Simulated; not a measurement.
## AlFe$_{3}$H$_{4}$O$_{8}$: single-point calculation (part 1 of 2)

System: AlFe$_{3}$H$_{4}$O$_{8}$ (Cm, 16 atoms in the cell).
Method: DFT PBE+U, scalar-relativistic, plane waves, PAW, Ueff = 5.3 eV on Fe d, spin-polarised.

The structure was built on a prototype by a generator; it need not be a known phase.

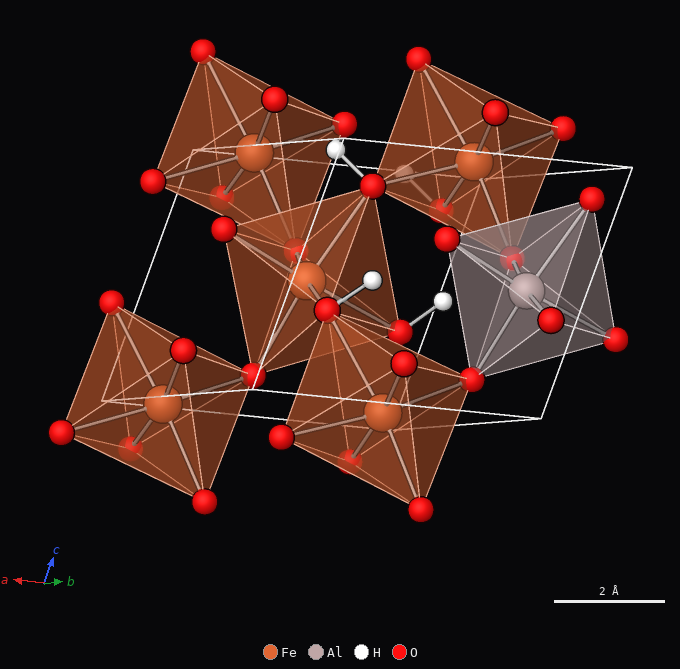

The input geometry (polyhedral view of the cell of the calculation, seen at an oblique angle; polyhedra are completed across the faces of the cell). An atom can appear more than once, as a periodic image.

## Input
```yaml
crystal:
  lattice:
    - [-3.0256619019, 4.4218142162, 0.0069822739]
    - [-3.0256619019, -4.4218142162, -0.0069822739]
    - [3.0256619019, 0.0077863983, 4.9935023145]
  atoms:
    - { symbol: Fe, position: [0.8599090029, 0.1391478186, -0.001918807], spin: 4.38 }
    - { symbol: Fe, position: [0.3589333744, 0.6381721901, -0.001918807], spin: 4.38 }
    - { symbol: Fe, position: [0.6396492841, 0.3645420496, 0.5041913337], spin: 4.39 }
    - { symbol: Al, position: [0.1366043027, 0.8629476927, 0.4995519954] }
    - { symbol: H, position: [0.1411014751, 0.3282266796, 0.4819522269] }
    - { symbol: H, position: [0.6537255474, 0.8408507518, 0.4819522269] }
    - { symbol: H, position: [0.840092489, 0.6486625552, 0.9887550442] }
    - { symbol: H, position: [0.3331188827, 0.1416440371, 0.9747629198] }
    - { symbol: O, position: [0.0872176905, 0.5843226973, 0.6465604086], spin: 0.23 }
    - { symbol: O, position: [0.5622377112, 0.059342718, 0.6465604086], spin: 0.23 }
    - { symbol: O, position: [0.5656810979, 0.0834941298, 0.1491752277], spin: 0.31 }
    - { symbol: O, position: [0.0767622992, 0.5884704795, 0.1652327787], spin: 0.22 }
    - { symbol: O, position: [0.6971012875, 0.6960538871, 0.3640406351] }
    - { symbol: O, position: [0.167986748, 0.1669393476, 0.3640406351] }
    - { symbol: O, position: [0.1783872165, 0.1672422799, 0.8456294964] }
    - { symbol: O, position: [0.6862915909, 0.6747406863, 0.8610322772], spin: 0.11 }
basis:
  ecutwfc: 420
kpoints:
  mp_grid: { grid: [6, 6, 6] }
  band_path: { path: [VBM, CBM], npoints: 2 }
hamiltonian:
  xc: pbe
  hubbard: { sites: [{ species: Fe, l: d, u_eff: 5.3 }] }
scf:
  occupations: { method: gaussian, width: 0.02 }
output:
  forces: true
  stress: true
  eigenvalues: true
  populations: true
magnetization:
  spin_polarized: true
```

Hardware: 8 threads of Intel Xeon @ 2.50GHz (Skylake/Cascade Lake), 192 GiB of memory available, shared host.

Launched with:
```bash
dft run input.yaml --threads 8 --pin off --max-ram 22528MiB --backend cpu --events-out ev --progress --plain --runs-dir out
```

## Output
```
Warning: where an SCF of this run starts from atoms to list the orders of its open shells, Fe (sites 0, 1, from 0) starts with 4.00 μB on its 3d shell, in the place of the 4.38 μB that the deck gives it: its open shells can hold no more by Hund's first rule. To start from spheres of the given moment, type scf.initial_density.shell_occupations: []
Warning: where an SCF of this run starts from atoms to list the orders of its open shells, Fe (site 2, from 0) starts with 4.00 μB on its 3d shell, in the place of the 4.39 μB that the deck gives it: its open shells can hold no more by Hund's first rule. To start from spheres of the given moment, type scf.initial_density.shell_occupations: []
Fe: projections on atomic orbitals take those of the free atom [Ne] 3s2 3p6 3d6 4s2, of charge +0.00 (hamiltonian.pseudopotentials.projection_atoms); the dataset's partial waves leave at most 1.1e-6 of an orbital's norm unspanned inside its sphere
Al: projections on atomic orbitals take those of the free atom [Ne] 3s2 3p1, of charge +0.00 (hamiltonian.pseudopotentials.projection_atoms); the dataset's partial waves leave at most 3.3e-8 of an orbital's norm unspanned inside its sphere
H: projections on atomic orbitals take those of the free atom 1s1, of charge +0.00 (hamiltonian.pseudopotentials.projection_atoms); the dataset's partial waves leave at most 1.2e-11 of an orbital's norm unspanned inside its sphere
O: projections on atomic orbitals take those of the free atom [He] 2s2 2p4, of charge +0.00 (hamiltonian.pseudopotentials.projection_atoms); the dataset's partial waves leave at most 1.9e-8 of an orbital's norm unspanned inside its sphere
Engine: dft, x86_64-unknown-linux-gnu
Pseudopotentials: kind: paw
Pseudopotential: Fe, paw, valence charge 16, recommended cutoff 420 eV (normal), Fe.paw
Pseudopotential: Al, paw, valence charge 3, recommended cutoff 420 eV (normal), Al.paw
Pseudopotential: H, paw, valence charge 1, recommended cutoff 420 eV (normal), H.paw
Pseudopotential: O, paw, valence charge 6, recommended cutoff 420 eV (normal), O.paw
Functional definition: PBE
  parameter kappa = 0.804
  parameter beta = 0.06672455060314922
  exchange = pbe_x(kappa = kappa, mu = beta*pi^2/3)
  correlation = pbe_c(beta = beta)
Crystal: 16 atoms, lattice volume = 133.615 Å³
Basis set: ecut = 420 eV, 2589 PW (Γ), exchange–correlation on 72×72×80 points (8 copies of the dense FFT grid, shifted against one another)
Bands: 75, of which v1, the nominal top of the filled ones, is band 52 counted from 1 (51 counted from 0)
Symmetry: 2 space group operations
Space group: Cm (ITA 8), of the structure as read, at distance tolerance 5.1e-5 Å
Magnetic group: BNS 8.32 (UNI 39), of the structure as read, at distance tolerance 5.1e-5 Å
k-points: 68 of 216 (time reversal used)
Non-local potential: Fe, projectors of the file, l = 0: 3, l = 1: 2, l = 2: 3, l = 3: 1
Non-local potential: Al, projectors of the file, l = 0: 2, l = 1: 2, l = 2: 1
Non-local potential: H, projectors of the file, l = 0: 2, l = 1: 1
Non-local potential: O, projectors of the file, l = 0: 2, l = 1: 2, l = 2: 1
PAW form: soft (Blöchl's): semilocal exchange-correlation on the pseudo side does not see the compensation charge
PAW one-centre angular grid: Fe, 590 points (default); XC on 64 Gauss nodes
PAW one-centre angular grid: Al, 110 points (default); XC on 64 Gauss nodes
PAW one-centre angular grid: H, 110 points (default); XC on 64 Gauss nodes
PAW one-centre angular grid: O, 110 points (default); XC on 64 Gauss nodes
Initial density: superposition of atomic densities (chi_scale 0.1, normalization cell, long waves kept (reshape's long-wave potential 0.13 eV rms))
Starting moments: Σ|m| = 14.25 μB on 8 of 16 sites
Initial wavefunctions: pseudopotential atomic-orbital guess
Functional: x = pbe(κ = 0.804, μ = 0.2195149727645171), c = pbe(β = 0.06672455060314922)
SCF iter   1: F=—  HF=-18581.303273 eV  |F-HF|=—  |Δ(HF+E_count)|=         —  Δρ=1.77e-1 (↑6.05e-2 ↓1.77e-1)  dr2=7.29e1  dr2_m=4.86e0  M=11.411 μB ∫|m|=11.420 μB  β_m=0.30  ethr=3.10e-3  ⟨swp⟩=6.0  Hψ=39461  notcnv=0  defer=39
preconditioner: auto → Kerker (q_TF=auto, 2.612 Å⁻¹)  [metal: Δε(μ)=0.001 eV  Ē_g=15.151 eV  σ=0.020 eV  W_gap=0.03  n_scr=44 (ndim 8)  ℏωp=28.6 eV  f_vac=0.000  D(μ)=20.01/eV (n_scr^D=330)]
spin=Collinear: Kerker preconditioning applied to the charge; magnetization (m = ρ↑ − ρ↓) channel mixes plain (no charge-response kernel on spin).
SCF iter   2: F=—  HF=-18578.213995 eV  |F-HF|=—  |Δ(HF+E_count)|=    3.09e0  Δρ=8.33e-2 (↑5.05e-2 ↓8.33e-2)  dr2=1.15e1  dr2_m=2.71e0  M=15.000 μB ∫|m|=15.000 μB  β_m=0.30  ethr=3.10e-3  ⟨swp⟩=3.2  Hψ=21591  notcnv=0  defer=1810
preconditioner: auto → Resta (q_TF=auto, 2.612 Å⁻¹)  ε∞=4.5  [insulator: Δε(μ)=1.569 eV  Ē_g=15.370 eV  σ=0.020 eV  W_gap=1.00  n_scr=44 (ndim 8)  ℏωp=28.6 eV  f_vac=0.000  D(μ)=0.00/eV (n_scr^D=0)  ε∞_Penn≈4.5]
spin=Collinear: Resta preconditioning applied to the charge; magnetization (m = ρ↑ − ρ↓) channel mixes plain (no charge-response kernel on spin).
SCF iter   3: F=—  HF=-18577.427372 eV  |F-HF|=—  |Δ(HF+E_count)|=   7.87e-1  Δρ=4.74e-2 (↑3.34e-2 ↓4.74e-2)  dr2=3.38e0  dr2_m=1.17e0  M=15.000 μB ∫|m|=15.000 μB  β_m=0.30  ethr=3.10e-3  ⟨swp⟩=2.9  Hψ=18234  notcnv=0  defer=1701
SCF iter   4: F=—  HF=-18577.768896 eV  |F-HF|=—  |Δ(HF+E_count)|=   3.42e-1  Δρ=2.49e-2 (↑2.49e-2 ↓2.21e-2)  dr2=7.33e-1  dr2_m=3.93e-1  M=15.000 μB ∫|m|=15.000 μB  β_m=1.00  ethr=3.10e-3  ⟨swp⟩=2.8  Hψ=18734  notcnv=0  defer=1694
SCF iter   5: F=—  HF=-18577.968332 eV  |F-HF|=—  |Δ(HF+E_count)|=   1.99e-1  Δρ=1.82e-2 (↑4.06e-3 ↓1.82e-2)  dr2=4.73e-1  dr2_m=8.71e-2  M=15.000 μB ∫|m|=15.006 μB  β_m=0.30  ethr=7.11e-4  ⟨swp⟩=2.5  Hψ=18666  notcnv=0  defer=1681
SCF iter   6: F=—  HF=-18578.094328 eV  |F-HF|=—  |Δ(HF+E_count)|=   1.26e-1  Δρ=1.09e-2 (↑1.82e-3 ↓1.09e-2)  dr2=1.53e-1  dr2_m=3.93e-2  M=15.000 μB ∫|m|=15.006 μB  β_m=0.30  ethr=4.59e-4  ⟨swp⟩=2.1  Hψ=12373  notcnv=0  defer=1681
SCF iter   7: F=—  HF=-18578.164355 eV  |F-HF|=—  |Δ(HF+E_count)|=   7.00e-2  Δρ=5.82e-3 (↑1.95e-3 ↓5.82e-3)  dr2=3.68e-2  dr2_m=1.60e-2  M=15.000 μB ∫|m|=15.006 μB  β_m=0.30  ethr=1.48e-4  ⟨swp⟩=2.0  Hψ=11912  notcnv=0  defer=1686
Mixer restart at iter 7: flushing history
spin-set hold released at iteration 7 (site moments contracting): the magnetisation degrees of freedom join the quasi-Newton model from the next iteration; the mixer history was flushed
SCF iter   8: F=—  HF=-18578.205000 eV  |F-HF|=—  |Δ(HF+E_count)|=   4.06e-2  Δρ=2.88e-3 (↑1.99e-3 ↓2.88e-3)  dr2=5.85e-3  dr2_m=6.09e-3  M=15.000 μB ∫|m|=15.006 μB  β_m=0.57  ethr=3.57e-5  ⟨swp⟩=2.2  Hψ=13592  notcnv=0  defer=1686
SCF iter   9: F=—  HF=-18578.256881 eV  |F-HF|=—  |Δ(HF+E_count)|=   5.19e-2  Δρ=2.21e-3 (↑7.98e-4 ↓2.21e-3)  dr2=9.73e-3  dr2_m=9.87e-4  M=15.000 μB ∫|m|=15.006 μB  β_m=0.53  ethr=5.68e-6  ⟨swp⟩=2.4  Hψ=17692  notcnv=0  defer=1688
SCF iter  10: F=—  HF=-18578.258909 eV  |F-HF|=—  |Δ(HF+E_count)|=   2.03e-3  Δρ=9.35e-4 (↑2.44e-4 ↓9.35e-4)  dr2=8.40e-4  dr2_m=2.61e-4  M=15.000 μB ∫|m|=15.006 μB  β_m=0.77  ethr=5.68e-6  ⟨swp⟩=2.0  Hψ=16727  notcnv=0  defer=1688
SCF iter  11: F=—  HF=-18578.259635 eV  |F-HF|=—  |Δ(HF+E_count)|=   7.26e-4  Δρ=3.77e-4 (↑2.26e-4 ↓3.77e-4)  dr2=3.51e-4  dr2_m=1.84e-5  M=15.000 μB ∫|m|=15.006 μB  β_m=0.67  ethr=8.16e-7  ⟨swp⟩=2.2  Hψ=15787  notcnv=0  defer=1686
SCF iter  12: F=—  HF=-18578.259593 eV  |F-HF|=—  |Δ(HF+E_count)|=   4.22e-5  Δρ=6.78e-5 (↑6.78e-5 ↓6.37e-5)  dr2=1.25e-5  dr2_m=3.73e-7  M=15.000 μB ∫|m|=15.006 μB  β_m=0.73  ethr=3.41e-7  ⟨swp⟩=2.5  Hψ=13872  notcnv=0  defer=1686
SCF iter  13: F=—  HF=-18578.259596 eV  |F-HF|=—  |Δ(HF+E_count)|=   3.25e-6  Δρ=3.48e-5 (↑2.47e-5 ↓3.48e-5)  dr2=3.28e-6  dr2_m=1.23e-7  M=15.000 μB ∫|m|=15.006 μB  β_m=0.86  ethr=1.21e-8  ⟨swp⟩=2.5  Hψ=13668  notcnv=0  defer=1686
SCF iter  14: F=—  HF=-18578.259597 eV  |F-HF|=—  |Δ(HF+E_count)|=   9.12e-7  Δρ=2.16e-5 (↑1.78e-5 ↓2.16e-5)  dr2=1.55e-6  dr2_m=1.89e-8  M=15.000 μB ∫|m|=15.006 μB  β_m=0.76  ethr=3.18e-9  ⟨swp⟩=2.4  Hψ=13831  notcnv=0  defer=1686
iter 15 met the thresholds in force, and the SCF goes on: an eigenvalue changes by 0.53 meV, over its tolerance of 0.50 meV (output.eigenvalues, Limitations)
SCF iter  15: F=-18578.259597 eV  HF=-18578.259597 eV  |F-HF|=4.54e-9  |Δ(HF+E_count)|=   1.41e-7  Δρ=4.71e-6 (↑4.06e-6 ↓4.71e-6)  dr2=7.67e-8  dr2_m=2.26e-9  M=15.000 μB ∫|m|=15.006 μB  β_m=0.73  ethr=9.71e-11  ⟨swp⟩=11.0  Hψ=55200  notcnv=0
iter 16 met the thresholds in force, and the SCF goes on: an eigenvalue changes by 0.18 meV, over its tolerance of 0.07 meV (output.eigenvalues, Limitations)
SCF iter  16: F=-18578.259597 eV  HF=-18578.259597 eV  |F-HF|=3.37e-9  |Δ(HF+E_count)|=   2.35e-8  Δρ=2.32e-6 (↑1.93e-6 ↓2.32e-6)  dr2=1.90e-8  dr2_m=5.40e-10  M=15.000 μB ∫|m|=15.006 μB  β_m=1.00  ethr=7.45e-11  ⟨swp⟩=3.0  Hψ=33278  notcnv=0
Mixer restart at iter 16: flushing history
SCF iter  17: F=-18578.259597 eV  HF=-18578.259597 eV  |F-HF|=1.02e-7  |Δ(HF+E_count)|=   3.46e-8  Δρ=5.85e-6 (↑3.15e-6 ↓5.85e-6)  dr2=1.05e-7  dr2_m=3.23e-9  M=15.000 μB ∫|m|=15.006 μB  β_m=1.00  ethr=1.85e-11  ⟨swp⟩=3.0  Hψ=16122  notcnv=0  κ⁻¹=1.0e0(r=1)
SCF iter  18: F=-18578.259597 eV  HF=-18578.259597 eV  |F-HF|=9.01e-9  |Δ(HF+E_count)|=   2.05e-8  Δρ=1.84e-6 (↑7.97e-7 ↓1.84e-6)  dr2=1.02e-8  dr2_m=4.59e-10  M=15.000 μB ∫|m|=15.006 μB  ethr=1.85e-11  ⟨swp⟩=3.0  Hψ=29986  notcnv=0
SCF 1 converged in 18 iterations: F = -18578.259597 eV  dr2 = 1.02e-8
  greatest PAW one-centre occupation: 1.002 electrons in one spin orbital (limit 2), on the Fe atom at site 0 (counted from 0), in its partial waves of l = 1
```

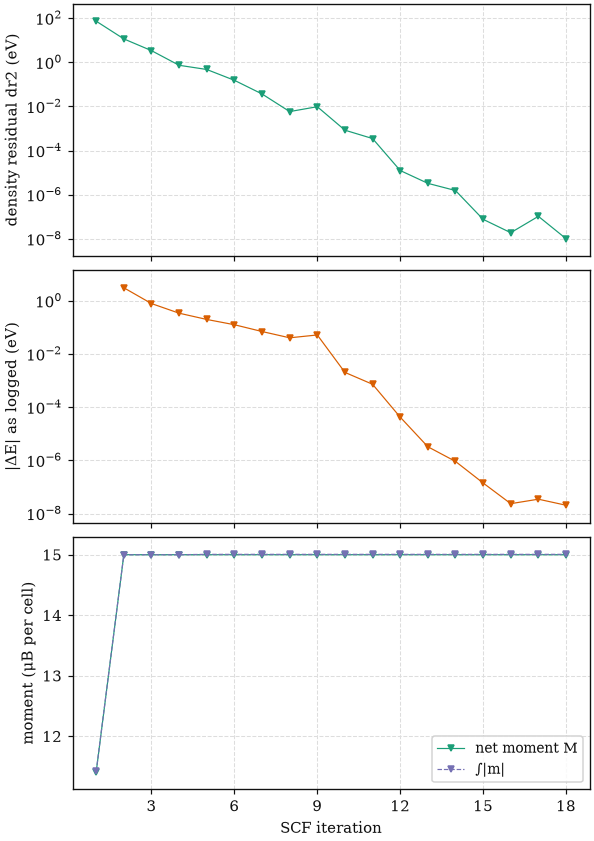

Convergence of the self-consistent field: density residual dr2, size of the energy change and magnetic moment against the SCF iteration. The residual comes down, with one marked jump up, by a factor of about 6, at step 17. The net moment goes from 11.4 to 15.0 μB per cell.

Timing: the run behind this (16 atoms in its input) needed 2.1 min on 8 threads of Intel Xeon Platinum 8259CL (Skylake/Cascade Lake). The machine was shared with other jobs. The program was a development build.
